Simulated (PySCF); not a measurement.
**C3H7NO2Si2: density, localisation and related maps**

| atom | x (Å) | y (Å) | z (Å) |
| --- | --- | --- | --- |
| C | 2.6581 | 1.0149 | -1.0272 |
| C | 1.5306 | 0.4333 | -0.2799 |
| N | 0.6611 | 1.0648 | 0.4277 |
| Si | -0.1542 | -0.3536 | 1.1394 |
| O | -1.7407 | -0.5002 | 0.9676 |
| Si | -3.2610 | -0.3866 | 0.3817 |
| C | 1.0672 | -0.9942 | -0.2310 |
| O | 1.1644 | -1.8630 | -1.0615 |
| H | 2.6554 | 0.6258 | -2.0448 |
| H | 2.6011 | 2.1004 | -1.0320 |
| H | 3.5924 | 0.7026 | -0.5594 |
| H | 0.1407 | -0.5646 | 2.5392 |
| H | -3.9926 | -1.3857 | 1.1549 |
| H | -3.2280 | -0.6934 | -1.0458 |
| H | -3.6990 | 0.9800 | 0.6491 |

Geometry: GFN2-xTB.

These are results of wB97X-D/def2-SVPD, SCF density, gas phase (PySCF), not measurements.

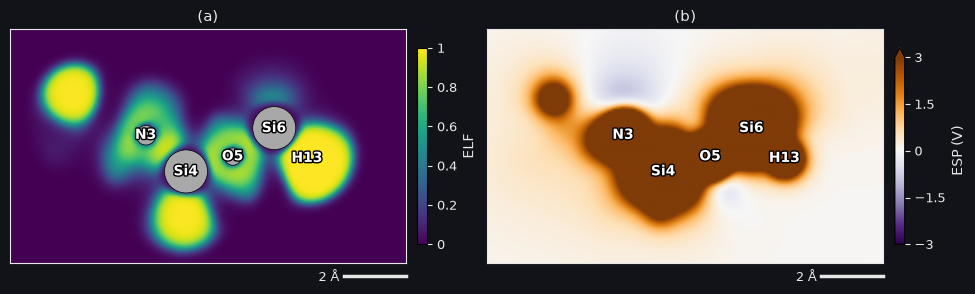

Figure 1. (a) ELF; (b) molecular electrostatic potential on the plane of atoms O5, Si6 and H13. Grey discs cover the atomic cores in the ELF map.

Q: What does the map show?

A:
- The section cuts through N, Si, O and H sites.
- Si–O (1.60 Å): the ELF peaks at about 0.85 between the atoms, as expected for a polar covalent bond.
- Si–N (1.78 Å): the ELF peaks at about 0.90 between the atoms, as expected for a polar covalent bond.
- The ELF also peaks beside O5 and N3, away from the bonds: lone-pair regions.
- In this plane, outside the dense part of the molecule, the potential is most negative (−0.8 V) near N3.

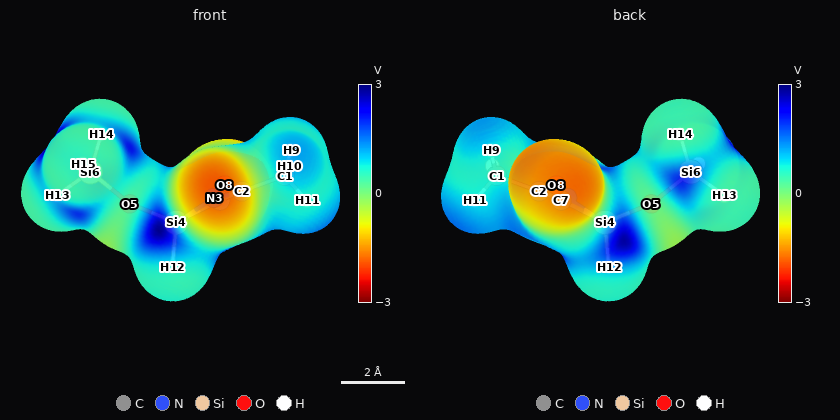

Figure 2. The electrostatic potential painted on the density surface at 0.004 e/bohr³, seen from the front and from behind; the colour scale runs from red (negative) to blue (positive).

Q: Describe the electrostatic potential map.

A: The most negative region (about −1.8 V) lies over N3, the most positive (about +2.9 V) over Si4 and Si6. N3 is a likely acceptor of a hydrogen bond.

Time and hardware: the TDDFT wB97X-D/def2-SVPD run behind this (15 atoms in its input) took 1.9 min of wall time on one thread of Arm Neoverse N1, with a peak memory of 0.97 GiB. The host was shared, so the time is rough.
